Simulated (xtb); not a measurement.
## Energy and gradient calculation, with input and output: CuN$_{2}$H$_{5}$

- system: CuN$_{2}$H$_{5}$ (Cu(NH3)(NH2)), SMILES [NH2][Cu]<-[NH3]
- method: GFN2-xTB (xtb 6.7.1)

The geometry comes from this level: GFN2-xTB.

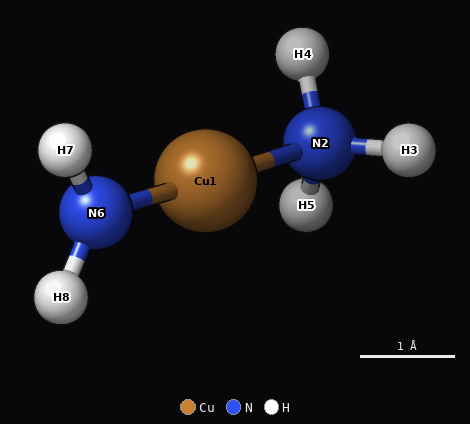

*The structure as given in the input (ball-and-stick view, seen at a tilt; atoms are numbered from 1 in the order of the input). Sticks mark near contacts.*

Bond lengths as drawn: Cu–N 1.76 to 1.88 Å and H–N 1.01 to 1.02 Å.

Input file (mol.xyz):
```
8

Cu    -0.016770     0.009650    -0.254420
N     -0.004850    -0.012140     1.626150
H      0.052420     0.940500     1.978470
H      0.805590    -0.548690     1.928030
H     -0.860510    -0.457350     1.950080
N      0.001900    -0.008850    -2.019040
H      0.828020     0.027920    -2.592550
H     -0.805800     0.048980    -2.616710
```

Launch command:
```bash
xtb mol.xyz --grad --gfn 2 --json -P 1 | tee mol.out
```

What the program printed:
```
* xtb version 6.7.1
   ID    Z sym.   atoms
    1   29 Cu     1
    2    7 N      2, 6
    3    1 H      3-5, 7, 8

           -------------------------------------------------
          |                Calculation Setup                |
           -------------------------------------------------

          program call               : xtb mol.xyz --grad --gfn 2 --json -P 1
          coordinate file            : mol.xyz
          omp threads                :                     1

           -------------------------------------------------
          |                 G F N 2 - x T B                 |
           -------------------------------------------------

      * Hamiltonian:
        H0-scaling (s, p, d)           1.850000    2.230000    2.230000
        zeta-weighting                 0.500000
      * Dispersion:
        s8                             2.700000
        a1                             0.520000
        a2                             5.000000
        s9                             5.000000
      * Repulsion:
        kExp                           1.500000    1.000000
        rExp                           1.000000
      * Coulomb:
        alpha                          2.000000
        third order                    shell-resolved
        anisotropic                    true
        a3                             3.000000
        a5                             4.000000
        cn-shift                       1.200000
        cn-exp                         4.000000
        max-rad                        5.000000

          ...................................................
          :                      SETUP                      :
          :.................................................:
          :  # basis functions                  23          :
          :  # atomic orbitals                  22          :
          :  # shells                           12          :
          :  # electrons                        26          :
          :  max. iterations                   250          :
          :  Hamiltonian                  GFN2-xTB          :
          :  restarted?                      false          :
          :  GBSA solvation                  false          :
          :  PC potential                    false          :
          :  electronic temp.          300.0000000     K    :
          :  accuracy                    1.0000000          :
          :  -> integral cutoff          0.2500000E+02      :
          :  -> integral neglect         0.1000000E-07      :
          :  -> SCF convergence          0.1000000E-05 Eh   :
          :  -> wf. convergence          0.1000000E-03 e    :
          :  Broyden damping             0.4000000          :
          :  net charge                          0          :
          :  unpaired electrons                  0          :
          ...................................................

 iter      E             dE          RMSdq      gap      omega  full diag
   1    -12.2769027 -0.122769E+02  0.582E+00    6.96       0.0  T
   2    -12.3486526 -0.717499E-01  0.254E+00    6.51       1.0  T
   3    -12.3505480 -0.189542E-02  0.129E+00    6.18       1.0  T
   4    -12.3508870 -0.338998E-03  0.421E-01    5.91       1.0  T
   5    -12.3509174 -0.304187E-04  0.184E-01    5.92       1.0  T
   6    -12.3509280 -0.106002E-04  0.489E-02    5.97       1.0  T
   7    -12.3509300 -0.199074E-05  0.126E-02    5.96       2.8  T
   8    -12.3509301 -0.874039E-07  0.602E-03    5.96       5.9  T
   9    -12.3509301 -0.164405E-07  0.176E-03    5.96      20.1  T
  10    -12.3509301 -0.224644E-08  0.338E-04    5.96     104.7  T
  11    -12.3509301 -0.105475E-09  0.215E-04    5.96     164.2  T

   *** convergence criteria satisfied after 11 iterations ***

         #    Occupation            Energy/Eh            Energy/eV
      -------------------------------------------------------------
         1        2.0000           -0.6620502             -18.0153
       ...           ...                  ...                  ...
         7        2.0000           -0.3876568             -10.5487
         8        2.0000           -0.3238787              -8.8132
         9        2.0000           -0.3130832              -8.5194
        10        2.0000           -0.3130165              -8.5176
        11        2.0000           -0.3124813              -8.5030
        12        2.0000           -0.3047818              -8.2935
        13        2.0000           -0.2711718              -7.3790 (HOMO)
        14                         -0.0522492              -1.4218 (LUMO)
        15                         -0.0158230              -0.4306
        16                         -0.0070180              -0.1910
        17                          0.1085430               2.9536
        18                          0.1610277               4.3818
       ...                                ...                  ...
        22                          0.5668188              15.4239
      -------------------------------------------------------------
                  HL-Gap            0.2189225 Eh            5.9572 eV
             Fermi-level           -0.1617105 Eh           -4.4004 eV

 SCC (total)                   0 d,  0 h,  0 min,  0.006 sec
 SCC setup                      ...        0 min,  0.000 sec (  1.889%)
 Dispersion                     ...        0 min,  0.000 sec (  0.797%)
 classical contributions        ...        0 min,  0.000 sec (  0.463%)
 integral evaluation            ...        0 min,  0.001 sec ( 14.024%)
 iterations                     ...        0 min,  0.003 sec ( 54.957%)
 molecular gradient             ...        0 min,  0.001 sec ( 23.974%)
 printout                       ...        0 min,  0.000 sec (  3.474%)

         :::::::::::::::::::::::::::::::::::::::::::::::::::::
         ::                     SUMMARY                     ::
         :::::::::::::::::::::::::::::::::::::::::::::::::::::
         :: total energy             -12.249910789534 Eh    ::
         :: gradient norm              0.000942526262 Eh/a0 ::
         :: HOMO-LUMO gap              5.957185126534 eV    ::
         ::.................................................::
         :: SCC energy               -12.350929768750 Eh    ::
         :: -> isotropic ES            0.046518940598 Eh    ::
         :: -> anisotropic ES          0.003981785869 Eh    ::
         :: -> anisotropic XC          0.002967352898 Eh    ::
         :: -> dispersion             -0.002548643914 Eh    ::
         :: repulsion energy           0.101018979216 Eh    ::
         :: add. restraining           0.000000000000 Eh    ::
         :: total charge              -0.000000000000 e     ::
         :::::::::::::::::::::::::::::::::::::::::::::::::::::

           -------------------------------------------------
          |                Property Printout                |
           -------------------------------------------------

    * Orbital Energies and Occupations

         #    Occupation            Energy/Eh            Energy/eV
      -------------------------------------------------------------
         1        2.0000           -0.6620502             -18.0153
         2        2.0000           -0.5697756             -15.5044
         3        2.0000           -0.5695679             -15.4987
         4        2.0000           -0.5195888             -14.1387
         5        2.0000           -0.4879331             -13.2773
         6        2.0000           -0.4253443             -11.5742
         7        2.0000           -0.3876568             -10.5487
         8        2.0000           -0.3238787              -8.8132
         9        2.0000           -0.3130832              -8.5194
        10        2.0000           -0.3130165              -8.5176
        11        2.0000           -0.3124813              -8.5030
        12        2.0000           -0.3047818              -8.2935
        13        2.0000           -0.2711718              -7.3790 (HOMO)
        14                         -0.0522492              -1.4218 (LUMO)
        15                         -0.0158230              -0.4306
        16                         -0.0070180              -0.1910
        17                          0.1085430               2.9536
        18                          0.1610277               4.3818
        19                          0.1623430               4.4176
        20                          0.3107506               8.4560
        21                          0.3141149               8.5475
        22                          0.5668188              15.4239
      -------------------------------------------------------------
                  HL-Gap            0.2189225 Eh            5.9572 eV
             Fermi-level           -0.1617105 Eh           -4.4004 eV

     #   Z          covCN         q      C6AA      α(0)
     1  29 Cu       1.616    -0.007   149.536    27.845
     2   7 N        3.379    -0.289    27.440     7.780
     3   1 H        0.860     0.195     1.129     1.665
     4   1 H        0.860     0.196     1.129     1.664
     5   1 H        0.860     0.195     1.130     1.665
     6   7 N        2.537    -0.476    32.624     8.483
     7   1 H        0.860     0.093     1.864     2.138
     8   1 H        0.860     0.093     1.862     2.138

 Mol. C6AA /au·bohr⁶  :        821.617789
 Mol. C8AA /au·bohr⁸  :      32411.201474
 Mol. α(0) /au        :         53.378223

Wiberg/Mayer (AO) data.
largest (>0.10) Wiberg bond orders for each atom

 ---------------------------------------------------------------------------
     #   Z sym  total        # sym  WBO       # sym  WBO       # sym  WBO
 ---------------------------------------------------------------------------
     1  29 Cu   1.639 --     6 N    1.018     2 N    0.549
     2   7 N    3.410 --     3 H    0.944     5 H    0.944     4 H    0.944
                             1 Cu   0.549
     3   1 H    0.962 --     2 N    0.944
     4   1 H    0.962 --     2 N    0.944
     5   1 H    0.962 --     2 N    0.944
     6   7 N    3.008 --     1 Cu   1.018     7 H    0.979     8 H    0.979
     7   1 H    0.991 --     6 N    0.979
     8   1 H    0.991 --     6 N    0.979
 ---------------------------------------------------------------------------

Topologies differ in total number of bonds
Writing topology from bond orders to xtbtopo.mol

molecular dipole:
                 x           y           z       tot (Debye)
 q only:        0.004       0.004       2.180
   full:        0.011       0.019       2.569       6.530
molecular quadrupole (traceless):
                xx          xy          yy          xz          yz          zz
 q only:       -0.481      -0.008      -1.142      -0.016      -0.208       1.623
  q+dip:       -1.086      -0.015      -2.520      -0.052      -0.467       3.606
   full:       -0.474      -0.025      -2.721      -0.042      -0.501       3.195

           -------------------------------------------------
          | TOTAL ENERGY              -12.249910789534 Eh   |
          | GRADIENT NORM               0.000942526262 Eh/α |
          | HOMO-LUMO GAP               5.957185126534 eV   |
           -------------------------------------------------

------------------------------------------------------------------------
------------------------------------------------------------------------
 total:
 *  cpu-time:     0 d,  0 h,  0 min,  0.021 sec
 * ratio c/w:     0.866 speedup
 SCF:
 *  cpu-time:     0 d,  0 h,  0 min,  0.006 sec
 * ratio c/w:     0.982 speedup
```

Standard error:
```
normal termination of xtb
```

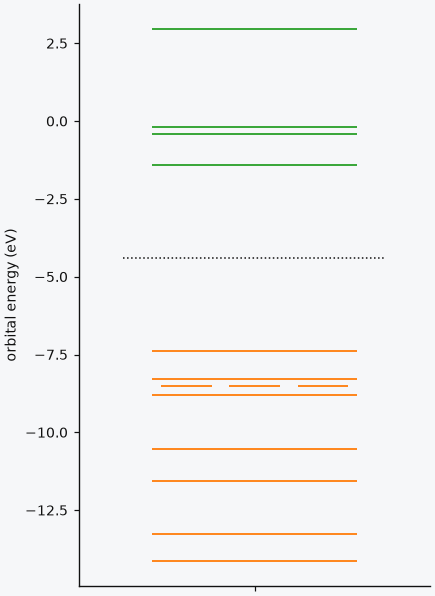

*Orbital energies near the frontier; the dotted line parts filled from empty levels, and levels within 0.02 eV of each other stand side by side.*

Highest filled −7.38 eV, lowest empty −1.42 eV, 5.96 eV apart.

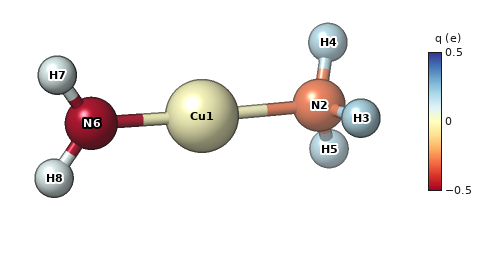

*Mulliken charges, as the colour of each atom (ball-and-stick view, seen at a tilt; atoms are numbered from 1 in the order of the input).*

By element: Cu −0.01, N −0.48 to −0.29 and H +0.09 to +0.20 e.

Results in brief:

| quantity | value |
| --- | --- |
| outcome | converged |
| electrons treated | 26 |
| total energy | −12.249911 hartree |
| dispersion energy | −0.002549 hartree |
| basis functions | 23 |
| largest force | 0.035 eV/Å |
| HOMO | −7.38 eV |
| LUMO | −1.42 eV |
| dipole moment | 6.53 D |
| hardware | 1 thread of AMD EPYC (Zen 3), 64 GiB of memory available, shared host |
| peak memory | 0.069 GiB |
